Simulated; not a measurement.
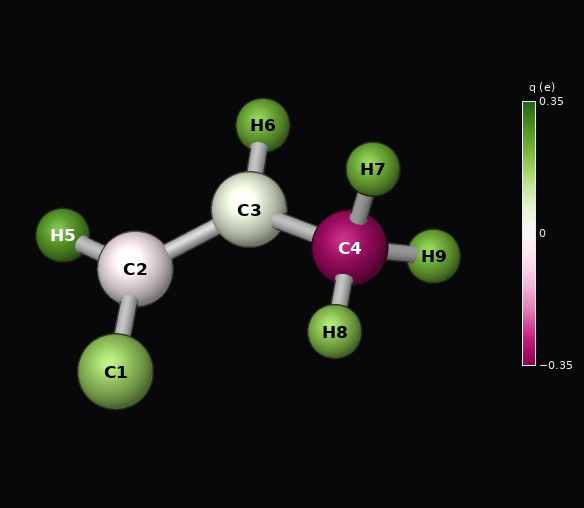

Atoms are coloured by their Mulliken charges. The species has charge +1 and is a spin singlet. The geometry was computed by an optimisation with PBE0-D4/def2-TZVP. No frequency run is at hand to confirm it as a minimum. Properties computed with RKS PBE0-D4/def2-TZVP.

Give the Mulliken charges atom by atom.

```json
{"atom": "C1", "value (e)": "0.18"}
{"atom": "C2", "value (e)": "−0.03"}
{"atom": "C3", "value (e)": "0.05"}
{"atom": "C4", "value (e)": "−0.32"}
{"atom": "H5", "value (e)": "0.26"}
{"atom": "H6", "value (e)": "0.23"}
{"atom": "H7", "value (e)": "0.23"}
{"atom": "H8", "value (e)": "0.19"}
{"atom": "H9", "value (e)": "0.23"}
```

Mulliken values depend strongly on the basis set and can even reverse the polarity of a bond.

The PBE0-D4/def2-TZVP relaxation behind this (9 atoms in its input) took 70 s of wall time on 2 threads of Arm Neoverse V1. The host was shared, so the time is rough. The program was a development build.
